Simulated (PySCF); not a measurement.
**C2H10O3Si3 (SMILES CC[SiH]1O[SiH2]O[SiH2]O1): density, localisation and related maps**

```xyz
18

C     2.8604   -0.0637    0.2887
C     1.7710   -0.6674   -0.5902
Si    0.2922    0.4920   -0.7848
O    -0.7813   -0.1762   -1.8138
Si   -2.3772   -0.4287   -1.6581
O    -2.8364   -0.0215   -0.1532
Si   -1.9812    0.5450    1.1067
O    -0.4264    0.7060    0.6621
H     2.4669    0.1670    1.2749
H     3.2315    0.8593   -0.1489
H     3.6982   -0.7499    0.4012
H     1.4584   -1.6228   -0.1634
H     2.1872   -0.8859   -1.5735
H     0.5705    1.8297   -1.2995
H    -3.0543    0.4844   -2.5640
H    -2.5862   -1.8605   -1.7967
H    -2.0100   -0.4758    2.1416
H    -2.4920    1.8752    1.3945
```

Geometry: GFN2-xTB.

These are results of PySCF 2.14.0, PBE0/pcSseg-1, SCF density, gas phase, non-relativistic, not measurements.

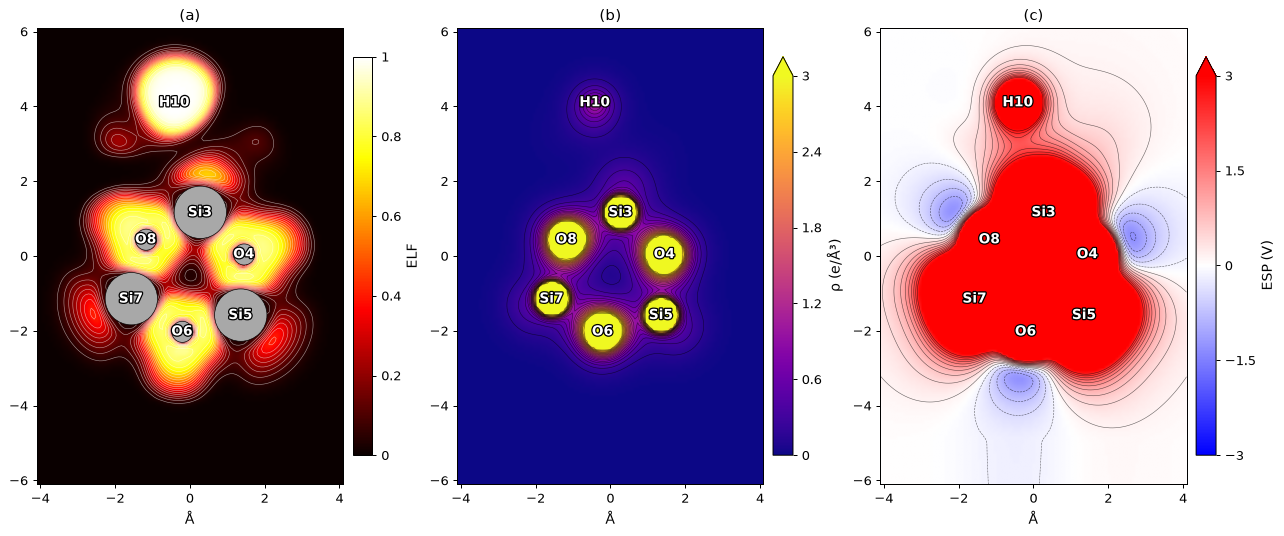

Figure 1. (a) ELF; (b) total electron density; (c) electrostatic potential on the plane of atoms Si5, O6 and Si7. Grey discs cover the atomic cores in the ELF map.

### What does the map show?

- Atoms in the plane: Si, O and H.
- Si–O (1.62 Å): the density is about 1.2 e/Å³ at the midpoint; the ELF peaks at about 0.85 between the atoms, as expected for a polar covalent bond.
- The ELF also peaks beside O6, O4 and O8, away from the bonds: lone-pair regions.
- In this plane, outside the dense part of the molecule, the potential is most negative (−1.3 V) near O4.

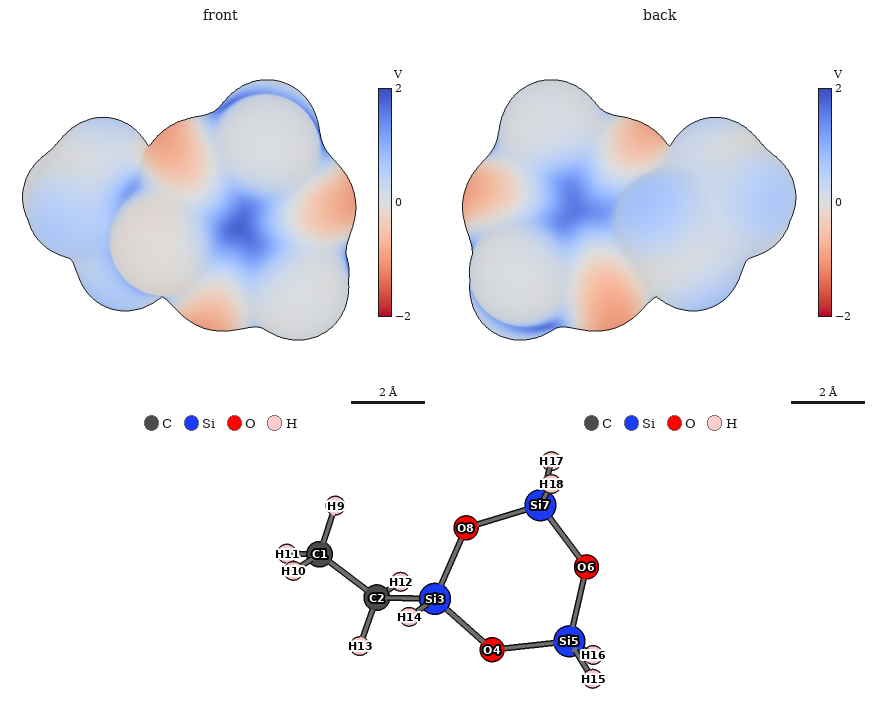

Figure 2. The electrostatic potential painted on the density surface at 0.002 e/bohr³, seen from the front and from behind; red is negative and blue positive. The bare structure is drawn below in the same view.

### Where is the surface potential most negative and most positive?

The most negative region (about −0.9 V) lies over O4, O6 and O8, the most positive (about +1.6 V) over Si3, Si5 and Si7.

### What dipole moment does the calculation give?

Its dipole moment is 0.61 D.

Cost: the PBE0/pcSseg-1 NMR shielding run behind this (18 atoms in its input) took 86 s on one thread of Arm Neoverse N1, with a peak memory of 0.94 GiB. The host was shared with other jobs.
